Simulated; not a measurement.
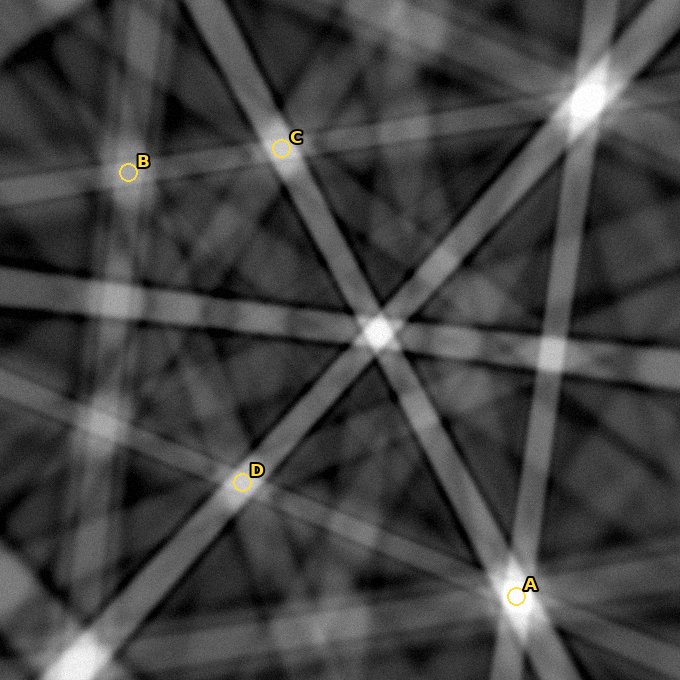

Simulated Kikuchi (electron backscatter) pattern at 10 kV: kinematic bands of width 2θ(Bragg) in gnomonic projection, seen from the camera side; the frame spans ±42° from its centre. Crystal: Mg2BeN2, space group P-3m1 (No. 164), a = 3.36 Å, c = 5.09 Å (hexagonal axes). Structure: the geometry relaxed with DFT PBEsol, scalar-relativistic, plane waves, PAW; the starting structure was generated, so it need not be a known form of this composition.

```cif
data_structure
_symmetry_space_group_name_H-M 'P-3m1'
_symmetry_Int_Tables_number 164
_cell_length_a 3.3576
_cell_length_b 3.3576
_cell_length_c 5.0881
_cell_angle_alpha 90.000
_cell_angle_beta 90.000
_cell_angle_gamma 120.000
_cell_volume 49.68
loop_
_atom_site_label
_atom_site_type_symbol
_atom_site_symmetry_multiplicity
_atom_site_Wyckoff_symbol
_atom_site_fract_x
_atom_site_fract_y
_atom_site_fract_z
_atom_site_occupancy
Mg1 Mg 2 d 0.66667 0.33333 0.81248 1
Be1 Be 1 b 0.00000 0.00000 0.50000 1
N1 N 2 d 0.66667 0.33333 0.28374 1
```

Pole A is [110] and pole B is [011].

**Index the poles C and D.**

C is [021], 66.5° from A and 19.4° from B. D is [221], 37.2° from A and 43.7° from B.

**Which band joins A and C, and how wide is it?**

It comes from the planes common to both zones. The strongest order is 1 -1 2 with d = 1.915 Å, so the band is 2θ = 3.7° wide (λ = 0.1220 Å). Other orders of the same planes (2 -2 4) lie on the same centre line with other widths.

Cost: the PBEsol cell relaxation behind this (5 atoms in its input) needed 6.5 s of wall time on one thread (processor not recorded). The program was a development build.
